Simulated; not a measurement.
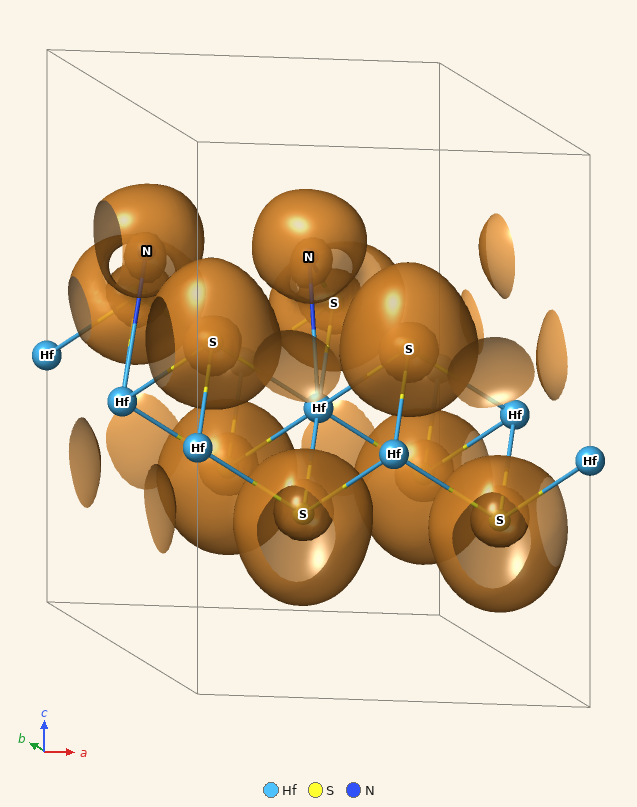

Hf2S4N (slab). Isosurface of the ELF at 0.65 (orange), seen slightly off an axis. Core shells and regions of very low density are left out. Sticks mark near contacts.

A point of a scan over the structure, not its minimum; not relaxed (largest force 1.8 eV/Å); PAW files of the earlier set (soft_1).

The calculation used an electronic-structure code, DFT PBE+D3(BJ), scalar-relativistic, plane waves, PAW.

```cif
data_structure
_symmetry_space_group_name_H-M 'P 1'
_symmetry_Int_Tables_number 1
_cell_length_a 7.2369
_cell_length_b 7.2369
_cell_length_c 20.9111
_cell_angle_alpha 90.000
_cell_angle_beta 90.000
_cell_angle_gamma 120.000
_cell_volume 948.44
loop_
_atom_site_label
_atom_site_type_symbol
_atom_site_fract_x
_atom_site_fract_y
_atom_site_fract_z
_atom_site_occupancy
Hf1 Hf 0.00000 0.00000 0.26089 1
Hf2 Hf 0.00000 0.50000 0.26089 1
Hf3 Hf 0.50000 0.00000 0.26089 1
Hf4 Hf 0.50000 0.50000 0.26089 1
S1 S 0.16667 0.33333 0.33050 1
S2 S 0.16667 0.83333 0.33050 1
S3 S 0.66667 0.33333 0.33050 1
S4 S 0.66667 0.83333 0.33050 1
S5 S 0.33333 0.16667 0.19129 1
S6 S 0.33333 0.66667 0.19129 1
S7 S 0.83333 0.16667 0.19129 1
S8 S 0.83333 0.66667 0.19129 1
N1 N 0.12606 0.66667 0.38406 1
N2 N 0.54061 0.66667 0.38406 1
```

Q: Describe the localisation domains.

A: The ELF exceeds this value in two regions between bonded N–S atoms and six regions wrapped around S (the valence shell of each), counted in one cell of 14 atoms. Counts are for one cell; the picture repeats the cell along the surface. Profiles from the grid: S–N (1.56 Å): the ELF peaks at about 0.80 between the atoms. Hf–S (2.55 Å): the ELF peaks at about 0.85 in the valence shell of S, 0.8 Å from its nucleus, and is about 0.40 at the midpoint.

Q: Metal or insulator at this level of theory?

A: It is gapless in this calculation (a metal or semimetal).

Cost: the PBE+D3(BJ) single point behind this (14 atoms in its input) needed 3.4 min on 2 threads of Arm Neoverse N1, with a peak memory of 1.7 GiB. The command was `dft run input.yaml --threads 2 --pin off --max-ram 6144MiB --backend cpu --events-out ev --progress --plain --runs-dir out`. The host was shared with other jobs. The program was a development build.
